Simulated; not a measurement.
Run report: C$_{2}$H$_{8}$SSi$_{2}$ (charge +1), single-point calculation

C$_{2}$H$_{8}$SSi$_{2}$, charge +1, multiplicity 2, set up with UKS PBE0-DH/x2c-TZVPPall.

The geometry comes from this level: PBE0-D4/def2-TZVP.

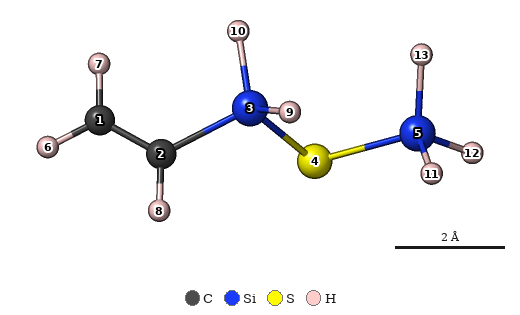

The input geometry (ball-and-stick view, seen at a tilt; atoms are numbered from 1 in the order of the input).

### Input
```yaml
crystal:
  periodic: [true, true, true]
  atoms:
    - {symbol: C, position_ang: [-0.224427, 2.628504, 1.419607]}
    - {symbol: C, position_ang: [-0.679043, 1.397938, 1.198823]}
    - {symbol: Si, position_ang: [0.314903, 0.131805, 0.283648]}
    - {symbol: S, position_ang: [-0.740012, -0.411853, -1.501557]}
    - {symbol: Si, position_ang: [0.088598, -2.368535, -1.705514]}
    - {symbol: H, position_ang: [-0.806630, 3.373093, 1.955334]}
    - {symbol: H, position_ang: [0.754311, 2.946645, 1.071174]}
    - {symbol: H, position_ang: [-1.669665, 1.131766, 1.562609]}
    - {symbol: H, position_ang: [0.511461, -1.105805, 1.088235]}
    - {symbol: H, position_ang: [1.642934, 0.711594, -0.045926]}
    - {symbol: H, position_ang: [-0.433124, -3.282743, -0.658103]}
    - {symbol: H, position_ang: [-0.309983, -2.860069, -3.047122]}
    - {symbol: H, position_ang: [1.571177, -2.327141, -1.606407]}
basis:
  gaussian: {orbitals: x2c-TZVPPall}
total_charge: 1
magnetization: {spin_polarized: true, initial_magnetization: 1}
hamiltonian: {xc: {name: PBE0-DH}, pseudopotentials: {relativity: none}}
output: {forces: true}
```

Command:
```bash
dft run in.yaml --threads 4 --pin off --events-out ev --progress --plain --max-ram 10444MiB
```

### The program's output
```
Error: YAML parse error: error: line 2 column 3: crystal: missing field `lattice` (a structure is typed as `lattice` and `atoms`, a molecule's as `atoms` in Å alone, or read from a run's directory, `checkpoint`)
 --> <input>:2:3
  |
1 | crystal:
2 |   periodic: [true, true, true]
  |   ^ crystal: missing field `lattice` (a structure is typed as `lattice` and `atoms`, a molecule's as `atoms` in Å alone, or read from a run's directory, `checkpoint`)
3 |   atoms:
4 |     - {symbol: C, position_ang: [-0.224427, 2.628504, 1.419607]}
  |
```

### Outcome

| quantity | value |
| --- | --- |
| outcome | refused by the program |
| hardware | 4 threads of Intel Xeon @ 2.60GHz, 23 GiB of memory available, shared host |

### What went wrong

This input holds a deliberate fault: periodic. The program refused the input: “YAML parse error: error: line 2 column 3: crystal: missing field `lattice` (a structure is typed as `lattice` and `atoms`, a molecule's as `atoms` in Å alone, or read from a run's directory, `checkpoint`) --> <input>:2:3 | 1 | crystal: 2 | periodic: [true, true, true] | ^ crystal: missing field `lattice` (a structure …”

Cost: the run behind this (13 atoms in its input) lasted 0.05 s of wall time on 4 threads of Intel Xeon at 2.6 GHz. The machine was shared, so the time is rough. The program was a development build.
